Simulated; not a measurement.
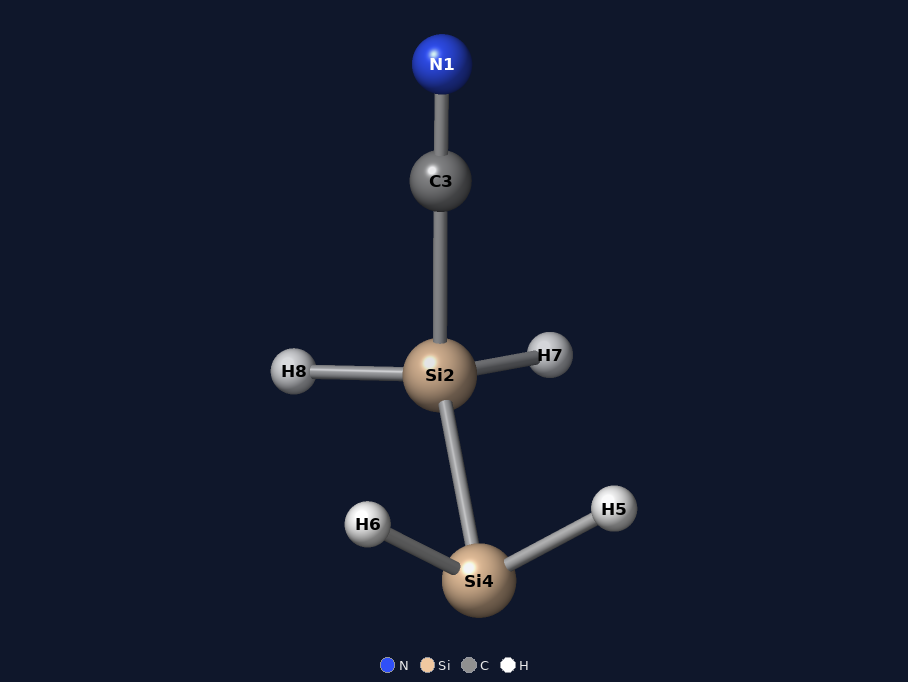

Atoms carry their numbers in the input. The species has charge −1 and is a spin singlet. The geometry was computed by an optimisation with PBE0-D4/def2-TZVPD. No frequency run is at hand to confirm it as a minimum.

Question: Describe the coordination of atom 3.

Answer: C3 has 2 neighbours (N1 at 1.16, Si2 at 1.89 Å); the arrangement is linear.

Question: What is the geometry at Si2?

Answer: Si2 has 4 neighbours (C3 at 1.89, Si4 at 2.34, H7 at 1.50, H8 at 1.50 Å); the arrangement is tetrahedral.

Question: What is the geometry at Si4?

Answer: Si4 has 3 neighbours (Si2 at 2.34, H5 at 1.53, H6 at 1.53 Å); the arrangement is trigonal pyramidal.

Run time: the PBE0-D4/def2-TZVPD run behind this (8 atoms in its input) took 37 s on 2 threads of Arm Neoverse V2. The host was shared with other jobs. The program was a development build.
